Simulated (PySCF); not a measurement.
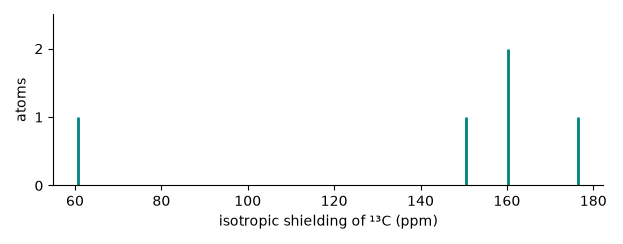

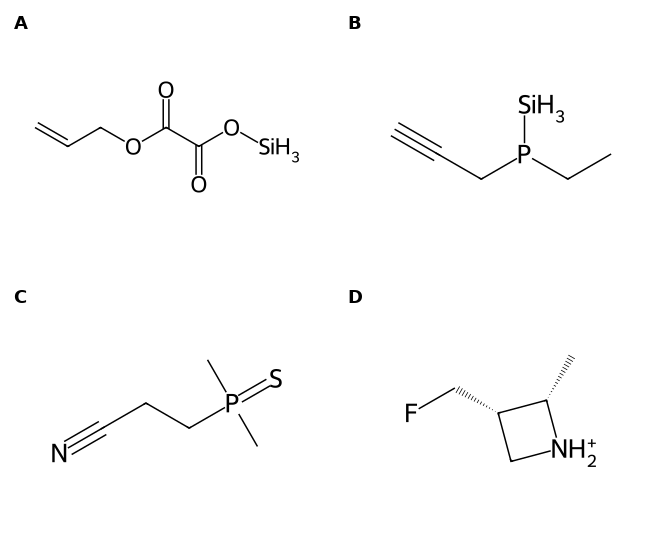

The sticks are computed shieldings of one of the molecules, for one fixed geometry (GFN2-xTB) with near-equal lines merged to their mean. Low shielding means a high chemical shift. Method: GIAO PBE0/pcSseg-1 NMR shielding, non-relativistic, gas phase (PySCF 2.14.0).

Question: Match the spectrum to a structure.

Answer: C, `CP(C)(=S)CCC#N`. Its 5 C atoms give lines at 60.7, 150.5, 160.2 (2 atoms), 176.5 ppm.

The geometry is semi-empirical. Around P, Si such bond lengths and angles can be off by a tenth of an ångström or more and by several degrees, and values that hang on the shape move with them.

Cost: 4 timed runs behind this (PBE0/pcSseg-1 NMR shielding; inputs of 18 atoms) took 62 s to 2.1 min of wall time each, on one thread (processor not recorded).
